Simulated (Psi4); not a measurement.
## N2O: excited-state calculation

- system: N2O, SMILES N#[N+][O-]
- method: TDDFT (PBE0)/cc-pVQZ-F12, RKS (Psi4 1.11)

The geometry comes from this level: PBE0-D4/def2-TZVP.

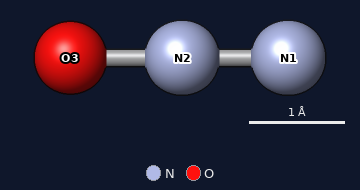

**Figure 1.** The structure as given in the input (ball-and-stick view, seen on its broad side; atoms are numbered from 1 in the order of the input).

Input (input.in):
```python
memory 1600 MB

molecule mol {
  0 1
  N     -0.511700     1.001300    -0.167900
  N     -0.008400     0.016500    -0.002800
  O      0.520100    -1.017800     0.170700
  units angstrom
  symmetry c1
}

set globals {
  basis cc-pVQZ-F12
  puream true
  scf_type df
  dft_radial_points 99
  dft_spherical_points 590
  save_jk true
}

from psi4.driver.procrouting.response.scf_response import tdscf_excitations
E, wfn = energy('pbe0', return_wfn=True)
states = tdscf_excitations(wfn, states=4, tda=False)
```

Machine: 1 thread of Intel Xeon @ 2.50GHz (Skylake/Cascade Lake), 12 GiB of memory available, shared host.

Run as:
```bash
psi4 -n 1 input.in input.out
```

Log:
```
Psi4 1.11 release

   => Loading Basis Set <=

    Name: CC-PVQZ-F12
    Role: ORBITAL
    Keyword: BASIS

         ---------------------------------------------------------
                                   SCF
                              RKS Reference
                        1 Threads,   1525 MiB Core
         ---------------------------------------------------------

  ==> Geometry <==

    Molecular point group: c1
    Full point group: C1v

    Geometry (in Angstrom), charge = 0, multiplicity = 1:

       Center              X                  Y                   Z               Mass
    ------------   -----------------  -----------------  -----------------  -----------------
         N            0.000031681980     0.000038850895     1.189253039876    14.003074004430
         N            0.000031681980     0.000038850895     0.071040206825    14.003074004430
         O           -0.000055473270    -0.000068025616    -1.103349409521    15.994914619570

  Running in c1 symmetry.

  Rotational constants: A = 391308416.38910  B =      0.42843  C =      0.42843 [cm^-1]
  Rotational constants: A = 11731131198537.65820  B =  12844.01759  C =  12844.01758 [MHz]
  Nuclear repulsion =   61.347861729966489

  Charge       = 0
  Multiplicity = 1
  Electrons    = 22
  Nalpha       = 11
  Nbeta        = 11

  ==> Algorithm <==

  SCF Algorithm Type is DF.
  DIIS enabled.
  MOM disabled.
  Fractional occupation disabled.
  Guess Type is SAD.
  Energy threshold   = 1.00e-06
  Density threshold  = 1.00e-06
  Integral threshold = 1.00e-12

  ==> Primary Basis <==

  Basis Set: CC-PVQZ-F12
    Blend: CC-PVQZ-F12
    Number of shells: 69
    Number of basis functions: 261
    Number of Cartesian functions: 336
    Spherical Harmonics?: true
    Max angular momentum: 4

  ==> DFT Potential <==

   => LibXC <=

    Version 7.1.2

   => Composite Functional: PBE0 <=

    PBE0 Hyb-GGA Exchange-Correlation Functional

    Deriv               =              1
    GGA                 =           TRUE
    Meta                =          FALSE

    Exchange Hybrid     =           TRUE
    MP2 Hybrid          =          FALSE

   => Exchange Functionals <=

    0.7500   Perdew, Burke & Ernzerhof

   => Exact (HF) Exchange <=

    0.2500               HF

   => Correlation Functionals <=

    1.0000   Perdew, Burke & Ernzerhof

   => LibXC Density Thresholds  <==

    XC_HYB_GGA_XC_PBEH:  1.00E-15

   => Molecular Quadrature <=

    Radial Scheme          =       TREUTLER
    Pruning Scheme         =           NONE
    Nuclear Scheme         =       TREUTLER

    Blocking Scheme        =         OCTREE
    BS radius alpha        =              1
    Pruning alpha          =              1
    Radial Points          =             99
    Spherical Points       =            590
    Total Points           =         171860
    Total Blocks           =           1319
    Max Points             =            256
    Max Functions          =            258
    Weights Tolerance      =       1.00E-15

   => Loading Basis Set <=

    Name: (CC-PVQZ-F12 AUX)
    Role: JKFIT
    Keyword: DF_BASIS_SCF

  ==> Integral Setup <==

  DFHelper Memory: AOs need 0.241 GiB; user supplied 0.241 GiB.
  SCF_SUBTYPE=INCORE selected. In-core MEM_DF algorithm will be used.
  Using in-core AOs.

  ==> MemDFJK: Density-Fitted J/K Matrices <==

    J tasked:                   Yes
    K tasked:                   Yes
    wK tasked:                   No
    Memory [MiB]:               246
    Algorithm:                 Core
    Schwarz Cutoff:           1E-12
    Mask sparsity (%):       1.5061
    Fitting Condition:        1E-10

   => Auxiliary Basis Set <=

  Basis Set: (CC-PVQZ-F12 AUX)
    Blend: CC-PV5Z-JKFIT
    Number of shells: 96
    Number of basis functions: 438
    Number of Cartesian functions: 648
    Spherical Harmonics?: true
    Max angular momentum: 6

  Cached 50.0% of DFT collocation blocks in 0.525 [GiB].

  Minimum eigenvalue in the overlap matrix is 1.4832975871E-05.
  Reciprocal condition number of the overlap matrix is 1.8353309246E-06.
    Using symmetric orthogonalization.

  ==> Pre-Iterations <==

  SCF Guess: Superposition of Atomic Densities via on-the-fly atomic UHF (no occupation information).

   -------------------------
    Irrep   Nso     Nmo
   -------------------------
     A        261     261
   -------------------------
    Total     261     261
   -------------------------

  ==> Iterations <==

                           Total Energy        Delta E     RMS |[F,P]|

   @DF-RKS iter SAD:  -184.25890960454885   -1.84259e+02   0.00000e+00
   @DF-RKS iter   1:  -184.47046748202345   -2.11558e-01   1.92241e-03 DIIS/ADIIS
   @DF-RKS iter   2:  -184.37012440907773    1.00343e-01   2.68976e-03 DIIS/ADIIS
   @DF-RKS iter   3:  -184.52283150348586   -1.52707e-01   1.11637e-03 DIIS/ADIIS
   @DF-RKS iter   4:  -184.55293973636199   -3.01082e-02   3.59813e-04 DIIS/ADIIS
   @DF-RKS iter   5:  -184.55595371922280   -3.01398e-03   5.80618e-05 DIIS
   @DF-RKS iter   6:  -184.55604723093418   -9.35117e-05   7.75110e-06 DIIS
   @DF-RKS iter   7:  -184.55604870952351   -1.47859e-06   9.29147e-07 DIIS
   @DF-RKS iter   8:  -184.55604872996639   -2.04429e-08   1.10239e-07 DIIS
  Energy and wave function converged.

  ==> Post-Iterations <==

   Electrons on quadrature grid:
      Ntotal   =   21.9999999935 ; deviation = -6.455e-09

    Orbital Energies [Eh]
    ---------------------

    Doubly Occupied:

       1A    -19.307682     2A    -14.614088     3A    -14.480077
       4A     -1.288622     5A     -1.124336     6A     -0.629271
       7A     -0.592086     8A     -0.592086     9A     -0.497929
      10A     -0.362114    11A     -0.362114

    Virtual:

      12A     -0.011871    13A     -0.011871    14A      0.007839
      15A      0.044561    16A      0.056276    17A      0.056276
      18A      0.078433    19A      0.095378    20A      0.095378
      21A      0.144651    22A      0.153542    23A      0.153542
      24A      0.159945    25A      0.189066    26A      0.244930
      27A      0.291884    28A      0.291884    29A      0.348683
      30A      0.367729    31A      0.367729    32A      0.398368
      33A      0.441553    34A      0.483391    35A      0.483391
      36A      0.489060    37A      0.489060    38A      0.544403
      39A      0.621290    40A      0.716917    41A      0.716917
      42A      0.795725    43A      0.817800    44A      0.817800
      45A      0.930982    46A      1.026396    47A      1.031888
      48A      1.031888    49A      1.046417    50A      1.046417
      51A      1.122432    52A      1.122432    53A      1.169736
      54A      1.169736    55A      1.175498    56A      1.204529
      57A      1.204529    58A      1.276190    59A      1.366999
      60A      1.382861    61A      1.382861    62A      1.501195
      63A      1.504996    64A      1.504996    65A      1.540635
      66A      1.540635    67A      1.725532    68A      1.725532
      69A      1.741399    70A      1.741399    71A      1.818771
      72A      1.843297    73A      1.843297    74A      1.886421
      75A      1.886421    76A      1.963852    77A      1.963852
      78A      2.032831    79A      2.151720    80A      2.151720
      81A      2.192626    82A      2.192626    83A      2.201812
      84A      2.201812    85A      2.357391    86A      2.401820
      87A      2.401820    88A      2.506339    89A      2.547192
      90A      2.547192    91A      2.583234    92A      2.583234
      93A      2.661336    94A      2.696677    95A      2.771624
      96A      2.771624    97A      2.830145    98A      2.830145
      99A      2.968886   100A      2.968886   101A      2.983393
     102A      2.983393   103A      3.089608   104A      3.089608
     105A      3.119163   106A      3.138751   107A      3.138751
     108A      3.256328   109A      3.327381   110A      3.327381
     111A      3.437309   112A      3.437309   113A      3.464118
     114A      3.496451   115A      3.496451   116A      3.581370
     117A      3.581370   118A      3.697460   119A      3.697460
     120A      3.705381   121A      3.872894   122A      3.872894
     123A      3.892701   124A      3.892701   125A      3.901305
     126A      4.133892   127A      4.133892   128A      4.223841
     129A      4.223841   130A      4.305553   131A      4.305553
     132A      4.388863   133A      4.388863   134A      4.442543
     135A      4.455936   136A      4.540023   137A      4.540023
     138A      4.741179   139A      4.741179   140A      4.866559
     141A      5.010779   142A      5.010779   143A      5.195314
     144A      5.195314   145A      5.291562   146A      5.444894
     147A      5.444894   148A      5.447989   149A      5.632686
     150A      5.632686   151A      5.829783   152A      5.829783
     153A      5.992329   154A      6.064825   155A      6.156396
     156A      6.156396   157A      7.101956   158A      7.101956
     159A      7.142508   160A      7.142508   161A      7.198212
     162A      7.198212   163A      7.208376   164A      7.272627
     165A      7.272627   166A      7.534889   167A      7.534889
     168A      7.564940   169A      7.601250   170A      7.601250
     171A      7.662289   172A      7.662290   173A      8.011134
     174A      8.098641   175A      8.098642   176A      8.170331
     177A      8.170331   178A      8.530545   179A      8.530545
     180A      8.636398   181A      8.636398   182A      8.748181
     183A      8.777981   184A      8.777981   185A      9.040459
     186A      9.040459   187A      9.152444   188A      9.152444
     189A      9.279452   190A      9.279452   191A      9.295616
     192A      9.295616   193A      9.331666   194A      9.911289
     195A     10.383372   196A     10.383372   197A     10.457852
     198A     10.457852   199A     10.585393   200A     10.589971
     201A     10.589971   202A     10.870673   203A     11.243523
     204A     11.243523   205A     11.264083   206A     11.264083
     207A     11.451249   208A     11.462870   209A     11.462870
     210A     11.690183   211A     11.690184   212A     11.902034
     213A     11.973342   214A     11.973342   215A     12.438957
     216A     12.438957   217A     12.623148   218A     12.885024
     219A     12.885024   220A     13.254788   221A     13.254789
     222A     13.541053   223A     14.111686   224A     14.111687
     225A     14.534936   226A     15.143357   227A     15.372975
     228A     15.533198   229A     15.533198   230A     15.925414
     231A     15.925415   232A     16.930021   233A     16.930021
     234A     17.706010   235A     21.240776   236A     21.240776
     237A     21.848321   238A     21.848321   239A     22.074907
     240A     22.074907   241A     22.699020   242A     22.699020
     243A     23.369089   244A     24.065872   245A     26.973218
     246A     26.973220   247A     27.850281   248A     27.850281
     249A     28.870544   250A     34.642196   251A     34.642196
     252A     35.101737   253A     35.101737   254A     36.214705
     255A     37.212554   256A     45.355157   257A     45.355157
     258A     46.440130   259A     50.160691   260A     54.957083
     261A     64.202002

    Final Occupation by Irrep:
              A
    DOCC [    11 ]
    NA   [    11 ]
    NB   [    11 ]

  @DF-RKS Final Energy:  -184.55604872996639

   => Energetics <=

    Nuclear Repulsion Energy =             61.3478617299664890
    One-Electron Energy =                -372.1242392967007504
    Two-Electron Energy =                 143.0030772685259421
    DFT Exchange-Correlation Energy =     -16.7827484317580691
    Empirical Dispersion Energy =           0.0000000000000000
    VV10 Nonlocal Energy =                  0.0000000000000000
    Total Energy =                       -184.5560487299663919

Computation Completed

Properties will be evaluated at   0.000000,   0.000000,   0.000000 [a0]

Properties computed using the SCF density matrix

 Multipole Moments:

 ------------------------------------------------------------------------------------
     Multipole            Electronic (a.u.)      Nuclear  (a.u.)        Total (a.u.)
 ------------------------------------------------------------------------------------

 L = 1.  Multiply by 2.5417464519 to convert [e a0] to [Debye]
 Dipole X            :          0.0000197           -0.0000005            0.0000192
 Dipole Y            :          0.0000241           -0.0000006            0.0000236
 Dipole Z            :          0.0208354           -0.0089621            0.0118733
 Magnitude           :                                                    0.0118733

 ------------------------------------------------------------------------------------

	total time  =         39 seconds =       0.65 minutes

******************************************************************************************
**********                               WARNING                                **********
**********       The names of excited state variables changed between 1.5       **********
**********     and 1.6. For a quick solution, remove the symmetry specifier     **********
**********   from the variable name. For full details, see 'Notes on Psivars'   **********
**********                        in the documentation.                         **********
******************************************************************************************

         ---------------------------------------------------------
                         TDSCF excitation energies
         ---------------------------------------------------------

  ==> Options <==

     Residual threshold  : 1.0000e-04
     Initial guess       : denominators
     Reference           : RHF
     Solver type         : RPA (Hamiltonian)

  ==> Requested Excitations <==

      4 singlet states with A symmetry

  ==> Seeking the lowest 4 singlet states with A symmetry

                        Generalized Hamiltonian Solver

  ==> Options <==

    Max number of iterations        = 60
    Eigenvector tolerance           = 1.0000e-04
    Max number of expansion vectors = 800

  => Iterations <=
                              Max[D[value]]     Max[|R|]   # vectors
  HamiltonianSolver iter   1:   3.15348e-01  1.16331e-01     16
  HamiltonianSolver iter   2:   2.51697e-03  4.22671e-02     24
  HamiltonianSolver iter   3:   1.14316e-04  1.31434e-02     32
  HamiltonianSolver iter   4:   8.23231e-06  4.33724e-03     40
  HamiltonianSolver iter   5:   8.41949e-07  1.21367e-03     48
  HamiltonianSolver iter   6:   6.20231e-08  4.11701e-04     56
  HamiltonianSolver iter   7:   6.33544e-09  1.37554e-04     60
  HamiltonianSolver iter   8:   8.34178e-10  8.92381e-05     62      Converged

******************************************************************************************
**********                               WARNING                                **********
**********  Length-gauge rotatory strengths are **NOT** gauge-origin invariant  **********
******************************************************************************************

                                    Excitation Energy         Total Energy        Oscillator Strength             Rotatory Strength
     #   Sym: GS->ES (Trans)        au              eV              au          au (length)    au (velocity)    au (length)    au (velocity)
    ---- -------------------- --------------- --------------- --------------- --------------- --------------- --------------- ---------------
     1        A->A (1 A)       0.25150         6.84370        -184.30455       0.0000          0.0000         -0.0000          0.0000
     2        A->A (1 A)       0.26562         7.22794        -184.29043       0.0000          0.0000         -0.0000          0.0000
     3        A->A (1 A)       0.26562         7.22794        -184.29043       0.0000          0.0000         -0.0000         -0.0000
     4        A->A (1 A)       0.31271         8.50921        -184.24334       0.0001          0.0001          0.0000         -0.0000

Contributing excitations and de-excitations
Only contributions with abs(coeff) > 1.00e-01 will be printed:

Excited State    1 (1 A):   0.25150 au   181.17 nm f = 0.0000
  Sums of squares: Xssq =  1.002774e+00; Yssq =  2.774473e-03; Xssq - Yssq =  1.000000e+00
     10a  ->  12a    -0.699063 (48.869%)
     10a  ->  16a    -0.100021 ( 1.000%)
     11a  ->  13a     0.699062 (48.869%)
     11a  ->  17a     0.100021 ( 1.000%)

Excited State    2 (1 A):   0.26562 au   171.53 nm f = 0.0000
  Sums of squares: Xssq =  1.000583e+00; Yssq =  5.826390e-04; Xssq - Yssq =  1.000000e+00
     10a  ->  12a    -0.702337 (49.328%)
     11a  ->  13a    -0.702338 (49.328%)

Excited State    3 (1 A):   0.26562 au   171.53 nm f = 0.0000
  Sums of squares: Xssq =  1.000583e+00; Yssq =  5.826200e-04; Xssq - Yssq =  1.000000e+00
     10a  ->  13a    -0.702337 (49.328%)
     11a  ->  12a     0.702338 (49.328%)

Excited State    4 (1 A):   0.31271 au   145.71 nm f = 0.0001
  Sums of squares: Xssq =  1.000225e+00; Yssq =  2.250484e-04; Xssq - Yssq =  1.000000e+00
     11a  ->  14a     0.986164 (97.252%)
     11a  ->  18a     0.121269 ( 1.471%)

******************************************************************************************
**********                               WARNING                                **********
**********       The names of excited state variables changed between 1.5       **********
**********     and 1.6. For a quick solution, remove the symmetry specifier     **********
**********   from the variable name. For full details, see 'Notes on Psivars'   **********
**********                        in the documentation.                         **********
******************************************************************************************

    Psi4 run time: 0:03:47.83
```

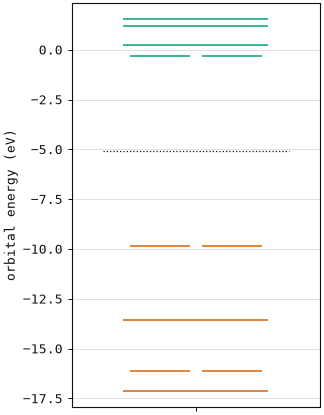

**Figure 2.** Orbital energies near the frontier; the dotted line parts filled from empty levels, and levels within 0.02 eV of each other stand side by side. Highest filled −9.85 eV, lowest empty −0.32 eV, 9.53 eV apart.

Summary:

| quantity | value |
| --- | --- |
| outcome | converged |
| total energy | −184.556049 hartree |
| basis functions | 261 |
| HOMO | −9.85 eV |
| LUMO | −0.32 eV |
| dipole moment | 0.03 D |
| lowest excitation | 6.84 eV |
| wall time | 3.8 min |
| peak memory | 1 GiB |
